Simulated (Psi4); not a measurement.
# Run report: BHF₂, excited-state calculation

- system: BHF₂, SMILES FBF
- method: TDDFT (wB97X)/aug-cc-pVDZ, RKS (Psi4 1.11)

The geometry comes from this level: PBE0-D4/def2-TZVP.

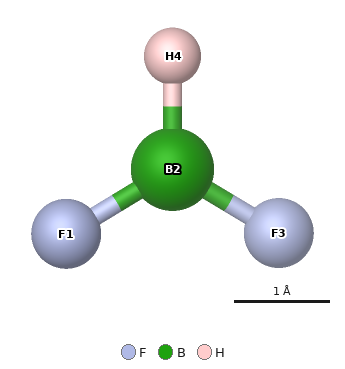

Figure 1. The structure (ball-and-stick view, seen on its broad side; atoms are numbered from 1 in the order of the input).

### The input (bf2h.inp)
```python
memory 1.6 GB

molecule {
  0 1
  F      2.18131087     0.86341587    -0.68389188
  B     -0.00359048    -0.05858151     0.04762110
  F     -2.07000600     0.99909820    -0.82940080
  H     -0.10771439    -1.80393256     1.46567158
  units bohr
  symmetry c1
}

set globals {
  basis                aug-cc-pVDZ
  reference            rks
  puream               true
  scf_type             pk
  dft_radial_points    99
  dft_spherical_points 590
  d_convergence        1e-08
  e_convergence        1e-08
  save_jk              true
}

from psi4.driver.procrouting.response.scf_response import tdscf_excitations
e, wfn = energy("wb97x", return_wfn=True)
states = tdscf_excitations(wfn, states=4, tda=False)
```

Run on 1 thread of Intel Xeon @ 2.90GHz (Ice Lake), 64 GiB of memory available, shared host.

Launched with:
```bash
psi4 bf2h.inp bf2h.out -n 1
```

### Log
```
Psi4 1.11 release

   => Loading Basis Set <=

    Name: AUG-CC-PVDZ
    Role: ORBITAL
    Keyword: BASIS

         ---------------------------------------------------------
                                   SCF
                              RKS Reference
                        1 Threads,   1525 MiB Core
         ---------------------------------------------------------

  ==> Geometry <==

    Molecular point group: c1
    Full point group: C1

    Geometry (in Bohr), charge = 0, multiplicity = 1:

       Center              X                  Y                   Z               Mass
    ------------   -----------------  -----------------  -----------------  -----------------
         F            2.141991252829     0.205163286096    -0.149066380260    18.998403162730
         B           -0.042910097171    -0.716834093904     0.582446599740    11.009305360000
         F           -2.109325617171     0.340845616096    -0.294575300260    18.998403162730
         H           -0.147034007171    -2.462185143904     2.000497079740     1.007825032230

  Running in c1 symmetry.

  Rotational constants: A =      2.47849  B =      0.34987  C =      0.30659 [cm^-1]
  Rotational constants: A =  74303.28517  B =  10488.92028  C =   9191.42545 [MHz]
  Nuclear repulsion =   61.888554693034997

  Charge       = 0
  Multiplicity = 1
  Electrons    = 24
  Nalpha       = 12
  Nbeta        = 12

  ==> Algorithm <==

  SCF Algorithm Type is PK.
  DIIS enabled.
  MOM disabled.
  Fractional occupation disabled.
  Guess Type is SAD.
  Energy threshold   = 1.00e-08
  Density threshold  = 1.00e-08
  Integral threshold = 1.00e-12

  ==> Primary Basis <==

  Basis Set: AUG-CC-PVDZ
    Blend: AUG-CC-PVDZ
    Number of shells: 32
    Number of basis functions: 78
    Number of Cartesian functions: 84
    Spherical Harmonics?: true
    Max angular momentum: 2

  ==> DFT Potential <==

   => LibXC <=

    Version 7.1.2

   => Composite Functional: WB97X <=

    wB97X Hyb-GGA Exchange-Correlation Functional

    Deriv               =              1
    GGA                 =           TRUE
    Meta                =          FALSE

    Exchange Hybrid     =           TRUE
    MP2 Hybrid          =          FALSE

   => Exchange-Correlation Functionals <=

    1.0000   wB97X range-separated functional

   => Exact (HF) Exchange <=

    0.8423            HF,LR [omega = 0.3000]
    0.1577               HF

   => LibXC Density Thresholds  <==

    XC_HYB_GGA_XC_WB97X:  1.00E-14

   => Molecular Quadrature <=

    Radial Scheme          =       TREUTLER
    Pruning Scheme         =           NONE
    Nuclear Scheme         =       TREUTLER

    Blocking Scheme        =         OCTREE
    BS radius alpha        =              1
    Pruning alpha          =              1
    Radial Points          =             99
    Spherical Points       =            590
    Total Points           =         228047
    Total Blocks           =           1719
    Max Points             =            256
    Max Functions          =             78
    Weights Tolerance      =       1.00E-15

  ==> Integral Setup <==

  Using in-core PK algorithm.
   Calculation information:
      Number of atoms:                   4
      Number of AO shells:              32
      Number of primitives:             82
      Number of atomic orbitals:        84
      Number of basis functions:        78

      Integral cutoff                 1.00e-12
      Number of threads:                 1

  Performing in-core PK
  Using 14243463 doubles for integral storage.
  We computed 139603 shell quartets total.
  Whereas there are 139656 unique shell quartets.

  Computing range-separated integrals for PK
  We computed 139603 wK shell quartets total.
  Whereas there are 139656 wK unique shell quartets.

  ==> DiskJK: Disk-Based J/K Matrices <==

    J tasked:                  Yes
    K tasked:                  Yes
    wK tasked:                 Yes
    Omega:               3.000E-01
    Memory [MiB]:              647
    Schwarz Cutoff:          1E-12

  Cached 100.0% of DFT collocation blocks in 0.485 [GiB].

  Minimum eigenvalue in the overlap matrix is 3.9046479159E-04.
  Reciprocal condition number of the overlap matrix is 6.1726132276E-05.
    Using symmetric orthogonalization.

  ==> Pre-Iterations <==

  SCF Guess: Superposition of Atomic Densities via on-the-fly atomic UHF (no occupation information).

   -------------------------
    Irrep   Nso     Nmo
   -------------------------
     A         78      78
   -------------------------
    Total      78      78
   -------------------------

  ==> Iterations <==

                        Total Energy        Delta E     RMS |[F,P]|

   @RKS iter SAD:  -224.46995529909992   -2.24470e+02   0.00000e+00
   @RKS iter   1:  -225.15544482860722   -6.85490e-01   5.70185e-03 ADIIS/DIIS
   @RKS iter   2:  -225.15304439090562    2.40044e-03   6.00228e-03 ADIIS/DIIS
   @RKS iter   3:  -225.21638921839076   -6.33448e-02   1.50317e-04 ADIIS/DIIS
   @RKS iter   4:  -225.21649325929911   -1.04041e-04   4.15141e-05 DIIS
   @RKS iter   5:  -225.21649975832577   -6.49903e-06   6.61977e-06 DIIS
   @RKS iter   6:  -225.21650004038341   -2.82058e-07   1.55391e-06 DIIS
   @RKS iter   7:  -225.21650005814348   -1.77601e-08   3.34814e-07 DIIS
   @RKS iter   8:  -225.21650005848008   -3.36598e-10   1.91204e-07 DIIS
   @RKS iter   9:  -225.21650005855753   -7.74492e-11   4.27800e-08 DIIS
   @RKS iter  10:  -225.21650005856412   -6.59384e-12   3.86452e-09 DIIS
  Energy and wave function converged.

  ==> Post-Iterations <==

   Electrons on quadrature grid:
      Ntotal   =   24.0000003247 ; deviation = 3.247e-07

    Orbital Energies [Eh]
    ---------------------

    Doubly Occupied:

       1A    -24.794590     2A    -24.794552     3A     -6.972612
       4A     -1.384826     5A     -1.354679     6A     -0.717082
       7A     -0.662780     8A     -0.643006     9A     -0.619758
      10A     -0.562813    11A     -0.547065    12A     -0.494278

    Virtual:

      13A      0.051104    14A      0.061232    15A      0.064400
      16A      0.067734    17A      0.099344    18A      0.109881
      19A      0.217600    20A      0.220956    21A      0.232829
      22A      0.256458    23A      0.277208    24A      0.279665
      25A      0.284775    26A      0.298317    27A      0.309458
      28A      0.336927    29A      0.375531    30A      0.375798
      31A      0.415225    32A      0.451585    33A      0.480379
      34A      0.498054    35A      0.513118    36A      0.528969
      37A      0.555183    38A      0.605887    39A      0.686590
      40A      0.687421    41A      0.900296    42A      0.925510
      43A      1.022739    44A      1.022872    45A      1.118138
      46A      1.183979    47A      1.311836    48A      1.345914
      49A      1.361232    50A      1.415316    51A      1.418067
      52A      1.427176    53A      1.489637    54A      1.493757
      55A      1.549619    56A      1.553820    57A      1.648906
      58A      1.715166    59A      1.757090    60A      1.816480
      61A      1.988415    62A      2.077886    63A      2.099762
      64A      2.241253    65A      2.344894    66A      2.772431
      67A      3.000684    68A      3.737267    69A      4.538785
      70A      4.539760    71A      4.550507    72A      4.552909
      73A      4.608861    74A      4.621737    75A      4.650454
      76A      4.706538    77A      4.739330    78A      4.796306

    Final Occupation by Irrep:
              A
    DOCC [    12 ]
    NA   [    12 ]
    NB   [    12 ]

  @RKS Final Energy:  -225.21650005856412

   => Energetics <=

    Nuclear Repulsion Energy =             61.8885546930349975
    One-Electron Energy =                -434.8590402238781962
    Two-Electron Energy =                 166.0076986121394498
    DFT Exchange-Correlation Energy =     -18.2537131398603840
    Empirical Dispersion Energy =           0.0000000000000000
    VV10 Nonlocal Energy =                  0.0000000000000000
    Total Energy =                       -225.2165000585641224

Computation Completed

Properties will be evaluated at   0.000000,   0.000000,   0.000000 [a0]

Properties computed using the SCF density matrix

 Multipole Moments:

 ------------------------------------------------------------------------------------
     Multipole            Electronic (a.u.)      Nuclear  (a.u.)        Total (a.u.)
 ------------------------------------------------------------------------------------

 L = 1.  Multiply by 2.5417464519 to convert [e a0] to [Debye]
 Dipole X            :          0.0502468           -0.0675938           -0.0173470
 Dipole Y            :          0.8456791           -1.1322755           -0.2865964
 Dipole Z            :         -0.6870768            0.9199550            0.2328782
 Magnitude           :                                                    0.3696900

 ------------------------------------------------------------------------------------

	total time  =         10 seconds =       0.17 minutes

******************************************************************************************
**********                               WARNING                                **********
**********       The names of excited state variables changed between 1.5       **********
**********     and 1.6. For a quick solution, remove the symmetry specifier     **********
**********   from the variable name. For full details, see 'Notes on Psivars'   **********
**********                        in the documentation.                         **********
******************************************************************************************

         ---------------------------------------------------------
                         TDSCF excitation energies
         ---------------------------------------------------------

  ==> Options <==

     Residual threshold  : 1.0000e-04
     Initial guess       : denominators
     Reference           : RHF
     Solver type         : RPA (Hamiltonian)

  ==> Requested Excitations <==

      4 singlet states with A symmetry

  ==> Seeking the lowest 4 singlet states with A symmetry

                        Generalized Hamiltonian Solver

  ==> Options <==

    Max number of iterations        = 60
    Eigenvector tolerance           = 1.0000e-04
    Max number of expansion vectors = 800

  => Iterations <=
                              Max[D[value]]     Max[|R|]   # vectors
  HamiltonianSolver iter   1:   4.18893e-01  1.58769e-01     16
  HamiltonianSolver iter   2:   1.13898e-02  4.52976e-02     24
  HamiltonianSolver iter   3:   5.84799e-04  1.71825e-02     32
  HamiltonianSolver iter   4:   6.25120e-05  7.37046e-03     40
  HamiltonianSolver iter   5:   1.16499e-05  1.89061e-03     48
  HamiltonianSolver iter   6:   7.94890e-07  4.95532e-04     56
  HamiltonianSolver iter   7:   3.87996e-08  1.15644e-04     62
  HamiltonianSolver iter   8:   1.52176e-09  8.56039e-05     64      Converged

******************************************************************************************
**********                               WARNING                                **********
**********  Length-gauge rotatory strengths are **NOT** gauge-origin invariant  **********
******************************************************************************************

                                    Excitation Energy         Total Energy        Oscillator Strength             Rotatory Strength
     #   Sym: GS->ES (Trans)        au              eV              au          au (length)    au (velocity)    au (length)    au (velocity)
    ---- -------------------- --------------- --------------- --------------- --------------- --------------- --------------- ---------------
     1        A->A (1 A)       0.32151         8.74868        -224.89499       0.0530          0.0544          0.0000          0.0000
     2        A->A (1 A)       0.36885         10.03702       -224.84765       0.0000          0.0000          0.0000          0.0000
     3        A->A (1 A)       0.39656         10.79094       -224.81994       0.0131          0.0126         -0.0000         -0.0000
     4        A->A (1 A)       0.40688         11.07165       -224.80962       0.2085          0.2127          0.0000          0.0000

Contributing excitations and de-excitations
Only contributions with abs(coeff) > 1.00e-01 will be printed:

Excited State    1 (1 A):   0.32151 au   141.72 nm f = 0.0530
  Sums of squares: Xssq =  1.001731e+00; Yssq =  1.731035e-03; Xssq - Yssq =  1.000000e+00
     12a  ->  13a     0.752301 (56.596%)
     12a  ->  17a     0.651478 (42.442%)

Excited State    2 (1 A):   0.36885 au   123.53 nm f = 0.0000
  Sums of squares: Xssq =  1.000144e+00; Yssq =  1.441835e-04; Xssq - Yssq =  1.000000e+00
     11a  ->  13a     0.732872 (53.710%)
     11a  ->  17a     0.668932 (44.747%)

Excited State    3 (1 A):   0.39656 au   114.90 nm f = 0.0131
  Sums of squares: Xssq =  1.000539e+00; Yssq =  5.385161e-04; Xssq - Yssq =  1.000000e+00
     11a  ->  16a     0.122679 ( 1.505%)
     12a  ->  14a    -0.509618 (25.971%)
     12a  ->  15a    -0.802396 (64.384%)
     12a  ->  18a    -0.194720 ( 3.792%)
     12a  ->  22a    -0.119675 ( 1.432%)
     12a  ->  27a     0.101062 ( 1.021%)

Excited State    4 (1 A):   0.40688 au   111.98 nm f = 0.2085
  Sums of squares: Xssq =  1.000585e+00; Yssq =  5.847492e-04; Xssq - Yssq =  1.000000e+00
     12a  ->  14a    -0.596530 (35.585%)
     12a  ->  15a     0.512153 (26.230%)
     12a  ->  18a    -0.548586 (30.095%)
     12a  ->  20a    -0.212613 ( 4.520%)

******************************************************************************************
**********                               WARNING                                **********
**********       The names of excited state variables changed between 1.5       **********
**********     and 1.6. For a quick solution, remove the symmetry specifier     **********
**********   from the variable name. For full details, see 'Notes on Psivars'   **********
**********                        in the documentation.                         **********
******************************************************************************************

    Psi4 run time: 0:00:45.67
```

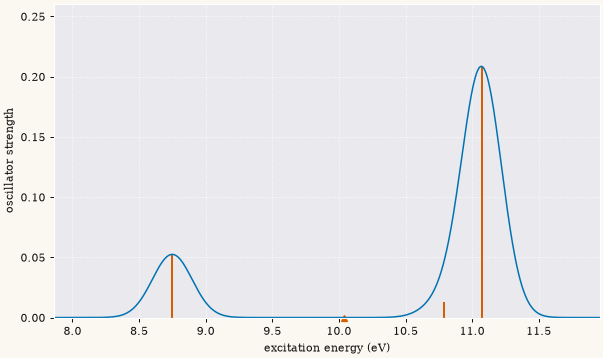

Figure 2. Computed excitations as sticks (degenerate states added up, dark ones marked on the axis), with a Gaussian envelope of 0.35 eV full width at half maximum, scaled to the tallest. Of the 4 states the lowest lies at 8.75 eV (f = 0.053); the strongest line is at 11.07 eV, or 112 nm (f = 0.209).

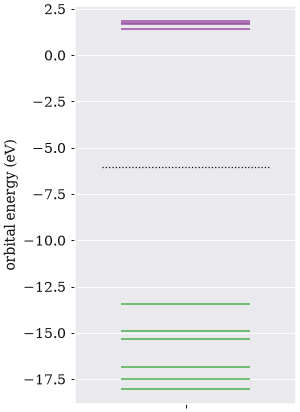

Figure 3. Orbital energies near the frontier; the dotted line parts filled from empty levels, and levels within 0.02 eV of each other stand side by side. Highest filled −13.45 eV, lowest empty 1.39 eV, 14.84 eV apart.

### Summary

| quantity | value |
| --- | --- |
| outcome | converged |
| total energy | −225.216500 hartree |
| basis functions | 78 |
| HOMO | −13.45 eV |
| LUMO | 1.39 eV |
| dipole moment | 0.94 D |
| lowest excitation | 8.75 eV |
| wall time | 48 s |
| peak memory | 0.85 GiB |
